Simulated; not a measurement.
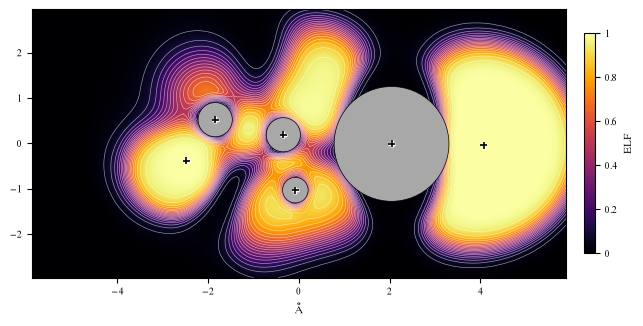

The ELF on a plane through atoms (crosses mark nuclei in the plane; grey discs cover the cores).

All numbers below come from an electronic-structure code, isolated molecule in a Gaussian basis; Kohn-Sham density functional theory, functional PBE0.

Candidates:
A. CH4CuNO
B. C2H4NaO (charge −1)

Which candidate gave the map?

Candidate B: C2H4NaO on the plane of atoms C1, C2 and O4, which holds C, Na, O and H. C–O (1.25 Å): the ELF peaks at about 0.85 between the atoms: a short, strongly polar bond. C–C (1.54 Å): the ELF peaks at about 0.95 between the atoms; a covalent bond.

Cost: of two timed runs behind this (inputs of 8 atoms), the shorter took 4.8 s of wall time and the longer 6 s, on 2 threads of Arm Neoverse V2. The hosts were shared, so the times are rough. The program was a development build.
